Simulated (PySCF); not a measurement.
# One shape, several levels: doublet C3H6O+

Aim: a comparison of 6 runs (UHF/STO-3G, UHF/3-21G, UB3LYP/6-31G*, U-wB97M-V/cc-pVDZ, UB2PLYP/cc-pVDZ, USCS-MP2/cc-pVDZ) of doublet C3H6O+. 

The calculation is run with PySCF 2.14.0.

1 further run of the same task is left out (set aside as unsound or not needed).

## (1) The system as given

The species is C3H6O+ (10 atoms), meant as a doublet with charge +1. SMILES of the parent species: `C=CCO`. The coordinates come from a PBE0-D4/def2-TZVP relaxation. That shape belongs to the parent species and isn't relaxed for this state.

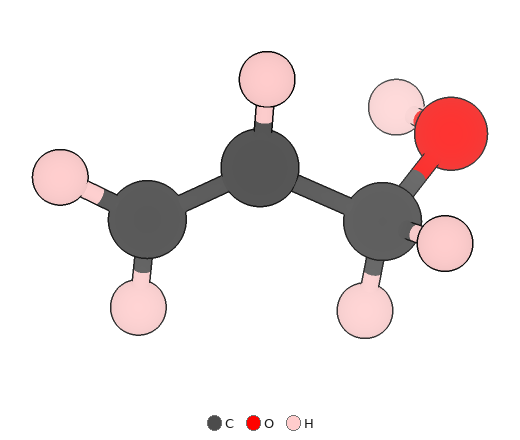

Viewed from a chosen angle; carbon dark grey, oxygen red, hydrogen pink.

## (2) The energy at UHF/STO-3G (run 1)

run.py

```python
from pyscf import gto

mol = gto.M(
    atom='''
C   -1.094380   0.947500   0.566230
C    0.141810   0.497060   0.404200
C    0.475240  -0.869750  -0.092820
O    1.288940  -0.832690  -1.250210
H   -1.954550   0.320230   0.350790
H   -1.295520   1.949720   0.926710
H    0.991940   1.141760   0.617410
H   -0.447940  -1.439200  -0.267630
H    1.060330  -1.413160   0.654980
H    0.834130  -0.301460  -1.909630
''',
    charge=1,
    spin=1,
    max_memory=1860,
    basis='sto-3g',
    verbose=3,
)

hf = mol.UHF()
hf.conv_tol = 1e-10
hf.kernel()
if not hf.converged:
    hf = hf.newton().run(hf.mo_coeff, hf.mo_occ)

e_tot = hf.e_tot
print('E(%s) = %.9f' % ('HF', e_tot))
```

Launch:

```console
$ OMP_NUM_THREADS=1 python run.py
```

The program printed:

```text
converged SCF energy = -189.201642743202  <S^2> = 0.75545286  2S+1 = 2.0054454
E(HF) = -189.201642743
```

Run time: 0.87 s. Hardware: 1 thread of Arm Neoverse V1, shared host; peak memory 0.12 GiB.

## (3) The energy at UHF/3-21G (run 2)

input.py

```python
from pyscf import gto

mol = gto.Mole()
mol.atom = '''
C   -1.094380   0.947500   0.566230
C    0.141810   0.497060   0.404200
C    0.475240  -0.869750  -0.092820
O    1.288940  -0.832690  -1.250210
H   -1.954550   0.320230   0.350790
H   -1.295520   1.949720   0.926710
H    0.991940   1.141760   0.617410
H   -0.447940  -1.439200  -0.267630
H    1.060330  -1.413160   0.654980
H    0.834130  -0.301460  -1.909630
'''
mol.basis = '3-21g'
mol.spin = 1
mol.max_memory = 1860
mol.verbose = 3
mol.charge = 1
mol.build()

mf = mol.UHF()
mf.conv_tol = 1e-10
mf.kernel()
if not mf.converged:
    mf = mf.newton().run(mf.mo_coeff, mf.mo_occ)

energy = mf.e_tot
print(f'total energy: {energy:.8f} hartree')
```

Launch:

```console
$ OMP_NUM_THREADS=1 python input.py
```

The program printed:

```text
converged SCF energy = -190.51631972242  <S^2> = 0.75452358  2S+1 = 2.0045185
total energy: -190.51631972 hartree
```

Wall time 1 s (1 thread of Arm Neoverse V1, shared host); peak memory 0.12 GiB.

Runs 3 to 5 aren't shown in full; the table further down has their settings and results.

## (4) A single-point energy at USCS-MP2/cc-pVDZ (run 6)

run.py

```python
from pyscf import gto, mp

molecule = gto.Mole()
molecule.atom = '''
C     -2.068078     1.790516     1.070020
C      0.267982     0.939307     0.763827
C      0.898073    -1.643589    -0.175404
O      2.435744    -1.573556    -2.362554
H     -3.693564     0.605147     0.662897
H     -2.448178     3.684437     1.751228
H      1.874495     2.157614     1.166736
H     -0.846484    -2.719694    -0.505747
H      2.003733    -2.670485     1.237733
H      1.576277    -0.569677    -3.608678
'''
molecule.verbose = 4
molecule.charge = 1
molecule.unit = 'bohr'
molecule.max_memory = 1860
molecule.basis = 'cc-pvdz'
molecule.spin = 1
molecule.build()

mf = molecule.UHF()
mf.conv_tol = 1e-10
mf.kernel()
if not mf.converged:
    mf = mf.newton().run(mf.mo_coeff, mf.mo_occ)

pt = mp.MP2(mf, frozen=4).run()
e_tot = mf.e_tot + 1.2 * pt.e_corr_os + pt.e_corr_ss / 3
print('Final energy', e_tot)
```

Launch:

```console
$ OMP_NUM_THREADS=1 python run.py
```

The program printed:

```text
PySCF version 2.14.0

[... 114 lines left out ...]
converged SCF energy = -191.614024464341  <S^2> = 0.75498544  2S+1 = 2.0049792
[... 1 line left out ...]
******** <class 'pyscf.mp.ump2.UMP2'> ********
nocc = (np.int64(12), np.int64(11)), nmo = (82, 82)
frozen orbitals 4
E(UMP2) = -192.15734229361  E_corr = -0.543317829268904
E(SCS-UMP2) = -192.153165397082  E_corr = -0.539140932741026
E_corr(same-spin) = -0.130200533517298
E_corr(oppo-spin) = -0.413117295751606
Final energy -192.15316539708164
```

Wall time 3.6 s (1 thread of Arm Neoverse V1, shared host); peak memory 0.21 GiB.

## (5) Overview of the runs

| run | level | integration grid | nlc grid | energy (Eh) | HOMO energy (eV) | LUMO energy (eV) | ⟨S²⟩ | wall time |
| --- | --- | --- | --- | --- | --- | --- | --- | --- |
| 1 | UHF/STO-3G | – | – | -189.201643 | -15.86 | -6.49 | 0.755 | 0.87 s |
| 2 | UHF/3-21G | – | – | -190.516320 | -17.65 | -7.93 | 0.755 | 1 s |
| 3 | UB3LYP/6-31G* (spherical functions) | 5 | – | -192.752565 | -14.07 | -12.21 | 0.757 | 37 s |
| 4 | U-wB97M-V/cc-pVDZ | 5 | 1 | -192.665284 | -16.28 | -10.13 | 0.763 | 4.2 min |
| 5 | UB2PLYP/cc-pVDZ | 5 | – | -192.553663 | -15.11 | -10.69 | 0.758 | 57 s |
| 6 | USCS-MP2/cc-pVDZ | – | – | -192.153165 | -17.83 | -7.55 | 0.755 | 3.6 s |

## (6) Summary of results

| quantity | value |
| --- | --- |
| run 6: total energy | -192.15317 Eh |
| run 6: HOMO energy (Hartree–Fock orbitals) (highest over α and β) | -17.83 eV |
| run 6: LUMO energy (Hartree–Fock orbitals) (lowest over α and β) | -7.55 eV |
| run 6: correlation energy (4 core orbitals frozen) | -539.1 mEh |
| run 6: ⟨S²⟩ of the reference determinant | 0.755 |

**Reading.** Totals of different functionals can't be ranked against each other. In run 1 the basis is minimal, so the values are rough. All runs together took 5.8 min, the longest 4.2 min.
